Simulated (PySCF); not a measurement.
# Fe²⁺: atomic calculation

System: Fe²⁺, configuration 1s2 2s2 2p6 3s2 3p6 3d5 4s1, multiplicity 7.
Method: unrestricted wB97X-V, aug-cc-pVTZ-DK, spin-free X2C-1e, Gaussian nucleus (PySCF).

## Input
```python
from pyscf import gto, scf, dft, mp, cc
import basis_set_exchange as bse
mol = gto.M(atom="Fe 0 0 0", charge=2, spin=6, symmetry="D2h",
            basis=gto.basis.parse(bse.get_basis("aug-cc-pVTZ-DK", elements=["Fe"], fmt="nwchem")),
            nucmod="G")
mf = dft.UKS(mol, xc="WB97X_V").sfx2c1e()
mf.irrep_nelec = {'Ag': (6, 3), 'B1g': (1, 0), 'B2g': (1, 0), 'B3g': (1, 0), 'B1u': (2, 2), 'B2u': (2, 2), 'B3u': (2, 2)}
mf.kernel()
```

The script is an equivalent of what the driver set up; the driver started from orbitals of its own, so the log can be shorter than this script's would be, and it computed the properties (radii, ⟨L²⟩, response) afterwards. It held the occupations shell by shell, which the script's counts by irreducible representation don't always enforce.

Hardware: 1 CPU thread, shared host.

## Output (extracts)
```
damping factor = 0
level_shift factor = 0
DIIS = <class 'pyscf.scf.diis.CDIIS'>
diis_start_cycle = 1
diis_space = 10
diis_damp = 0
SCF conv_tol = 1e-09
SCF conv_tol_grad = None
number electrons alpha = 15  beta = 9
XC functionals = WB97X_V
    N. Mardirossian and M. Head-Gordon.,  Phys. Chem. Chem. Phys. 16, 9904-9924 (2014)
NLC functional = WB97X_V
cycle= 1 E= -1271.43593545906  delta_E= -0.0064  |g|= 0.0213  |ddm|= 0.63
cycle= 2 E= -1271.43608012518  delta_E= -0.000145  |g|= 0.00938  |ddm|= 0.112
cycle= 3 E= -1271.43609967745  delta_E= -1.96e-05  |g|= 0.00336  |ddm|= 0.0271
cycle= 4 E= -1271.43610280587  delta_E= -3.13e-06  |g|= 0.000181  |ddm|= 0.0139
cycle= 5 E= -1271.4361028326  delta_E= -2.67e-08  |g|= 1.18e-05  |ddm|= 0.000938
cycle= 6 E= -1271.43610283273  delta_E= -1.33e-10  |g|= 1.37e-06  |ddm|= 5.89e-05
converged SCF energy = -1271.43610283273  <S^2> = 12.000376  2S+1 = 7.0001075
```

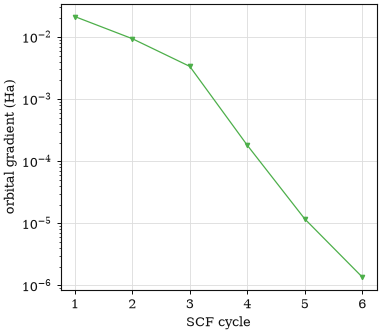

*Convergence: orbital gradient against the SCF cycle.*

The residual falls at every step. It goes from 0.021 to 1.4×10⁻⁶ in 6 steps.

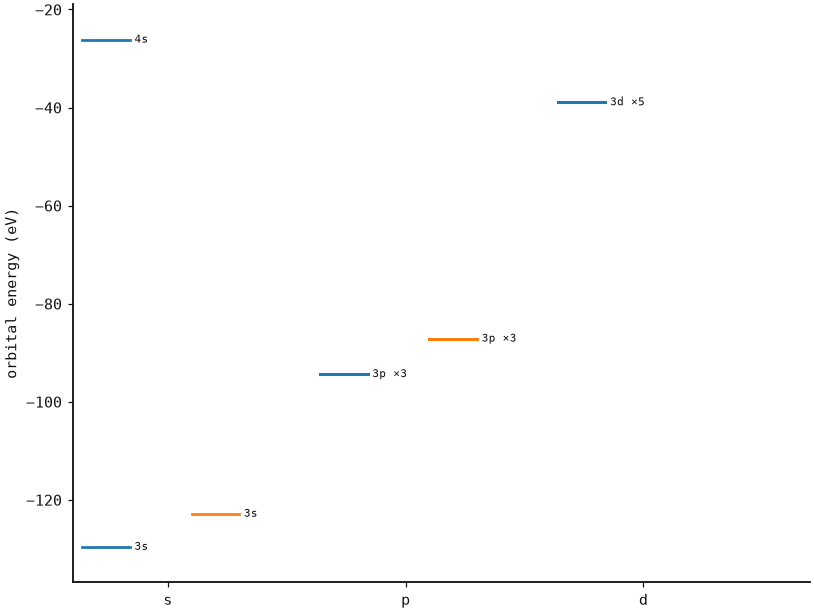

*Orbital energies of the mean field, from the top down to −129.6 eV, by angular momentum, α spin at the left of each column and β at the right; ×n counts the orbitals under one label.*

The highest filled orbital is 4s α at −26.2 eV, the lowest empty one d β at −22.4 eV.

## Summary

| quantity | value |
| --- | --- |
| outcome | converged |
| total energy | −1271.4361 hartree |
| ⟨S²⟩ | 12.000 |
| SCF iterations | 6 |
| CPU time | 5.8 s (integrals apart) |

## Remarks

This is not the ground configuration of the species.
